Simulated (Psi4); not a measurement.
**CH4F2Si (SMILES C[SiH](F)F): HF/3-21G**

Aim: the energy change on altering one bond length of CH4F2Si at HF/3-21G, from 2 runs. 

Program for the calculation: Psi4 1.11.

1 further run of the same task is left out (it didn't finish).

## 1. The system as given

CH4F2Si: 8 atoms, total charge 0, spin state singlet. As SMILES, `C[SiH](F)F`. Geometry: relaxed at PBE0-D4/def2-TZVP.

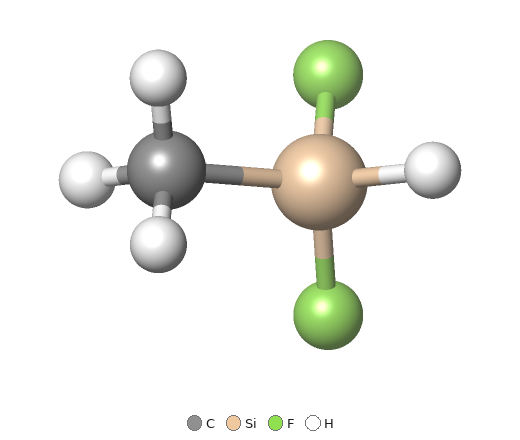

The structure, seen from a chosen angle (carbon grey, silicon light orange, fluorine green, hydrogen white).

## 2. The energy at HF/3-21G

Contents of ch4f2si.in:

```
memory 2200 MB

molecule geom {
  0 1
  C
  Si 1 r2
  F 2 r3 1 a3
  F 2 r4 3 a4 1 d4
  H 1 r5 2 a5 3 d5
  H 1 r6 5 a6 2 d6
  H 1 r7 5 a7 6 d7
  H 2 r8 3 a8 4 d8

  r2 = 1.839778
  r3 = 1.590624
  a3 = 109.83062
  r4 = 1.59065
  a4 = 106.78544
  d4 = 119.04075
  r5 = 1.092467
  a5 = 110.74067
  d5 = 58.64165
  r6 = 1.092684
  a6 = 108.34116
  d6 = 121.40468
  r7 = 1.092678
  a7 = 108.33495
  d7 = 117.19376
  r8 = 1.477063
  a8 = 107.60779
  d8 = 115.29635
  symmetry c1
}

set globals {
  basis 3-21G
  puream true
  e_convergence 1e-09
  d_convergence 1e-08
  scf_type pk
}

energy_value, wavefunction = energy('scf', return_wfn=True)
oeprop(wavefunction, 'QUADRUPOLE', 'WIBERG_LOWDIN_INDICES', 'MAYER_INDICES')
```

Command:

```console
$ psi4 -i ch4f2si.in -o ch4f2si.out -n 1
```

ch4f2si.out:

```text
[...]
  Running in c1 symmetry.
[...]
  Nuclear repulsion =  183.047936551989665
[...]
  Multiplicity = 1
[...]
  Nalpha       = 21
  Nbeta        = 21
[...]
    Number of basis functions: 48
[...]
   @RHF iter   1:  -525.24702851363747   -9.23473e-01   8.93009e-03 DIIS/ADIIS
[...]
   @RHF iter  10:  -525.32588307380263   -4.54747e-13   3.72430e-09 DIIS
[...]
    Orbital Energies [Eh]
    ---------------------
    Doubly Occupied:
       1A    -68.405684     2A    -26.145298     3A    -26.144707
       4A    -11.176807     5A     -6.201760     6A     -4.298833
       7A     -4.298402     8A     -4.297730     9A     -1.586707
      10A     -1.564205    11A     -0.985062    12A     -0.767837
      13A     -0.678075    14A     -0.677547    15A     -0.662463
      16A     -0.626753    17A     -0.614322    18A     -0.588338
      19A     -0.577298    20A     -0.552624    21A     -0.475860
[...]
  @RHF Final Energy:  -525.32588307380263
   => Energetics <=
    Nuclear Repulsion Energy =            183.0479365519896646
    One-Electron Energy =               -1094.0950140286645365
    Two-Electron Energy =                 385.7211944028722428
    Total Energy =                       -525.3258830738026290
[...]
 Multipole Moments:
 ------------------------------------------------------------------------------------
     Multipole            Electronic (a.u.)      Nuclear  (a.u.)        Total (a.u.)
 ------------------------------------------------------------------------------------
 L = 1.  Multiply by 2.5417464519 to convert [e a0] to [Debye]
 Dipole X            :         -2.3147355            2.8864171            0.5716817
 Dipole Y            :         -1.4141259            1.7634119            0.3492860
 Dipole Z            :          5.7029724           -6.5161337           -0.8131613
 Magnitude           :                                                    1.0535900
 L = 2.  Multiply by 1.3450342976 to convert [e a0^2] to [Debye ang]
 Quadrupole XX       :        -80.6838762           57.4647544          -23.2191218
 Quadrupole XY       :         33.7034758          -32.3414437            1.3620320
[...]
```

Run time: 2.6 s. Hardware: 1 thread of Intel Xeon Platinum 8259CL at 2.50GHz (Skylake/Cascade Lake), shared host; peak memory 0.19 GiB.

## 3. The distorted shape: energy and gradient at HF/3-21G

Contents of ch4f2si.xyz:

```xyz
8
CH4F2Si
C     -0.602015     1.378759    -0.281288
Si     0.329300    -0.775200     0.180600
F      1.916300    -0.678300     0.226700
F     -0.035400    -1.783900    -0.994000
H     -0.228315     1.766059    -1.231988
H     -0.337615     2.088059     0.506712
H     -1.691715     1.321459    -0.337988
H     -0.118100    -1.385700     1.449000
```

Contents of calc.py:

```python
import psi4

psi4.set_memory('2200 MB')
psi4.set_num_threads(1)
psi4.set_output_file('ch4f2si.out', False)

with open('ch4f2si.xyz') as f:
    atoms = ''.join(f.readlines()[2:])
geom = psi4.geometry('0 1\n' + atoms + 'symmetry c1')

psi4.set_options({
    'basis': '3-21G',
    'puream': True,
    'e_convergence': 1e-09,
    'd_convergence': 1e-08,
    'scf_type': 'pk',
})

energy_value, wavefunction = psi4.gradient("scf", return_wfn=True)
print('gradient / Eh bohr^-1')
print(energy_value.np.round(6))
print(f'energy = {wavefunction.energy():.10f} Eh')
```

Command:

```console
$ python calc.py
```

ch4f2si.out:

```text
[...]
  Running in c1 symmetry.
[...]
  Nuclear repulsion =  171.564865258876523
[...]
  Multiplicity = 1
[...]
  Nalpha       = 21
  Nbeta        = 21
[...]
    Number of basis functions: 48
[...]
   @RHF iter   1:  -525.18224245253623   -1.28034e+00   8.94517e-03 DIIS/ADIIS
[...]
   @RHF iter  10:  -525.26756389937543   -9.43601e-12   9.15073e-09 DIIS
[...]
    Orbital Energies [Eh]
    ---------------------
    Doubly Occupied:
       1A    -68.431308     2A    -26.153262     3A    -26.152714
       4A    -11.199903     5A     -6.223083     6A     -4.320709
       7A     -4.320270     8A     -4.318283     9A     -1.594473
      10A     -1.572034    11A     -0.936115    12A     -0.775788
      13A     -0.681082    14A     -0.680136    15A     -0.665889
      16A     -0.631767    17A     -0.621089    18A     -0.566878
      19A     -0.562754    20A     -0.553963    21A     -0.408224
[...]
  @RHF Final Energy:  -525.26756389937543
   => Energetics <=
    Nuclear Repulsion Energy =            171.5648652588765231
    One-Electron Energy =               -1070.9254121528701944
    Two-Electron Energy =                 374.0929829946181826
    Total Energy =                       -525.2675638993754319
[...]
 Multipole Moments:
 ------------------------------------------------------------------------------------
     Multipole            Electronic (a.u.)      Nuclear  (a.u.)        Total (a.u.)
 ------------------------------------------------------------------------------------
 L = 1.  Multiply by 2.5417464519 to convert [e a0] to [Debye]
 Dipole X            :          4.2132208           -4.8064238           -0.5932030
 Dipole Y            :         -6.4400259            6.9643705            0.5243446
 Dipole Z            :         -0.9034647            1.3769796            0.4735148
 Magnitude           :                                                    0.9225201
[...]
  -Total Gradient:
     Atom            X                  Y                   Z
    ------   -----------------  -----------------  -----------------
       1       -0.020285031629     0.047774479078    -0.010830360091
       2        0.050884011092    -0.079688026537    -0.009147795511
       3       -0.023241898362    -0.003281512154     0.002804400263
       4        0.004027531548     0.012154498234     0.019840267822
       5       -0.002163542682     0.010076960431    -0.005693658803
       6       -0.002677929678     0.010977729295     0.001502655064
       7       -0.007904970706     0.008017615879    -0.001769744623
       8        0.001361830416    -0.006031744225     0.003294235879
[...]
```

The script printed:

```text
gradient / Eh bohr^-1
[[-0.020285  0.047774 -0.01083 ]
 [ 0.050884 -0.079688 -0.009148]
 [-0.023242 -0.003282  0.002804]
 [ 0.004028  0.012154  0.01984 ]
 [-0.002164  0.010077 -0.005694]
 [-0.002678  0.010978  0.001503]
 [-0.007905  0.008018 -0.00177 ]
 [ 0.001362 -0.006032  0.003294]]
energy = -525.2675638994 Eh
```

Run time: 3.3 s. Hardware: 1 thread of Intel Xeon Platinum 8259CL at 2.50GHz (Skylake/Cascade Lake), shared host; peak memory 0.19 GiB.

## 4. What came out

At HF/3-21G:

| quantity | value |
| --- | --- |
| first shape: total energy | -525.32588 Eh |
| first shape: dipole moment | 2.68 D |
| first shape: HOMO energy | -12.95 eV |
| first shape: LUMO energy | 5.67 eV |
| first shape: HOMO–LUMO gap | 18.62 eV |
| distorted shape: total energy | -525.26756 Eh |
| distorted shape: dipole moment | 2.34 D |
| distorted shape: HOMO energy | -11.11 eV |
| distorted shape: LUMO energy | 3.98 eV |
| distorted shape: HOMO–LUMO gap | 15.09 eV |
| distorted shape: largest force on an atom | 4.885 eV/Å |
| energy change with the C1–Si2 bond stretched from 1.840 to 2.392 Å | 1.587 eV |

**Reading.** With the C1–Si2 bond stretched from 1.840 to 2.392 Å the energy rises by 1.59 eV (153 kJ/mol). The first shape isn't relaxed at this level, so the change isn't measured from a minimum.
